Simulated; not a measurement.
Single-point calculation, with input and output: BeAl

System: BeAl (P4/mmm, 2 atoms in the cell).
Method: DFT, PBE, plane waves, PAW.

The structure was made by a generator, so it may or may not be a known phase. The run did not end well. Figures and captions count atoms from 1; the log counts them from 0 in places.

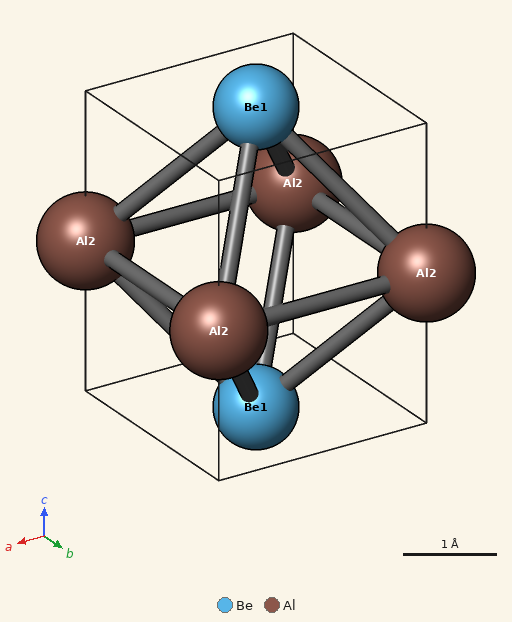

**Figure 1.** The structure (ball-and-stick view of the cell of the calculation, seen at an oblique angle; atoms are numbered from 1 in the order of the input).

**Input**
```yaml
crystal:
  lattice:
    - [2.6554742549, 0.0, 0.0]
    - [0.0, 2.6554742549, 0.0]
    - [0.0, 0.0, 3.5806533114]
  atoms:
    - { symbol: Be, position: [0.5, 0.5, 0.0] }
    - { symbol: Al, position: [0.0, 0.0, 0.5] }
  symmetry: { detect: false }
basis:
  ecutwfc: 420
kpoints:
  mp_grid: { grid: [20, 20, 16] }
hamiltonian:
  xc: pbe
scf:
  occupations: { method: gaussian, width: 0.1 }
output:
  forces: true
  eigenvalues: true
  stress: true
```

Hardware: 1 thread of Arm Neoverse V1, 24 GiB of memory available, shared host.

Launched with:
```bash
dft run input.yaml --threads 1 --pin off --max-ram 2560MiB --backend cpu --events-out ev --progress --plain --runs-dir out
```

**Output**
```
Engine: dft, aarch64-unknown-linux-gnu
Pseudopotentials: kind: paw
Pseudopotential: Be, paw, valence charge 2, recommended cutoff 420 eV (normal), Be.paw
Pseudopotential: Al, paw, valence charge 3, recommended cutoff 420 eV (normal), Al.paw
Functional definition: PBE
  parameter kappa = 0.804
  parameter beta = 0.06672455060314922
  exchange = pbe_x(kappa = kappa, mu = beta*pi^2/3)
  correlation = pbe_c(beta = beta)
Crystal: 2 atoms, lattice volume = 25.249 Å³
Basis set: ecut = 420 eV, 503 PW (Γ), exchange–correlation on 36×36×48 points (8 copies of the dense FFT grid, shifted against one another)
Bands: 7, of which v1, the nominal top of the filled ones, is band 3 counted from 1 (2 counted from 0)
Symmetry: 1 space group operations
k-points: 3204 of 6400 (time reversal used)
Non-local potential: Be, projectors of the file, l = 0: 2, l = 1: 2, l = 2: 1
Non-local potential: Al, projectors of the file, l = 0: 2, l = 1: 2, l = 2: 1
PAW form: soft (Blöchl's): semilocal exchange-correlation on the pseudo side does not see the compensation charge
PAW one-centre angular grid: Be, 110 points (default); XC on 64 Gauss nodes
PAW one-centre angular grid: Al, 110 points (default); XC on 64 Gauss nodes
Initial density: superposition of atomic densities (neutral atoms: chi_scale 0, normalization atom), corrected by the library's trained network
Initial wavefunctions: pseudopotential atomic-orbital guess
Functional: x = pbe(κ = 0.804, μ = 0.2195149727645171), c = pbe(β = 0.06672455060314922)
SCF iter   1: F=—  HF=-629.759751 eV  |F-HF|=—  |Δ(HF+E_count)|=         —  Δρ=1.70e-3  dr2=8.83e-4  ethr=1.77e-3  ⟨swp⟩=5.1  Hψ=190309  notcnv=0
preconditioner: auto → none  [metal: Δε(μ)=0.012 eV  Ē_g=10.436 eV  σ=0.100 eV  W_gap=0.07  n_scr=2 (ndim 8)  ℏωp=16.5 eV  f_vac=0.000  D(μ)=0.71/eV (n_scr^D=2)  sad-step TF]
SCF iter   2: F=—  HF=-629.759531 eV  |F-HF|=—  |Δ(HF+E_count)|=   2.19e-4  Δρ=1.03e-3  dr2=3.41e-4  ethr=1.77e-5  ⟨swp⟩=1.0  Hψ=48100  notcnv=0
SCF iter   3: F=—  HF=-629.759449 eV  |F-HF|=—  |Δ(HF+E_count)|=   8.27e-5  Δρ=1.70e-4  dr2=1.69e-5  ethr=6.83e-6  ⟨swp⟩=2.1  Hψ=27137  notcnv=0
SCF iter   4: F=—  HF=-629.759525 eV  |F-HF|=—  |Δ(HF+E_count)|=   7.60e-5  Δρ=3.78e-5  dr2=4.11e-7  ethr=3.38e-7  ⟨swp⟩=2.0  Hψ=26920  notcnv=0
iter 5 did not close the SCF: its close was put off for the readings that it lacked (scf_convergence_deferred on its scf_iter line)
SCF iter   5: F=-629.759524 eV  HF=-629.759524 eV  |F-HF|=2.75e-8  |Δ(HF+E_count)|=   2.88e-7  Δρ=7.89e-6  dr2=3.62e-8  ethr=8.22e-9  ⟨swp⟩=2.3  Hψ=27757  notcnv=0
```

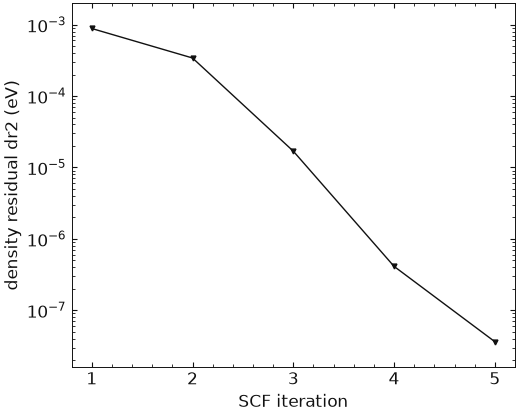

**Figure 2.** Convergence of the self-consistent field: density residual dr2 against the SCF iteration. The run ended after 5 iterations.

**What the run reported**

- outcome: stopped at the time limit
- space group (tolerance 0.01 Å): P4/mmm (123)
- wall time: 55 s
- peak memory: 1.1 GiB

**Diagnosis**

Settings chosen away from the usual ones: crystal.symmetry set to {"detect": false}. The run was cut off by its time limit, so the output is incomplete.
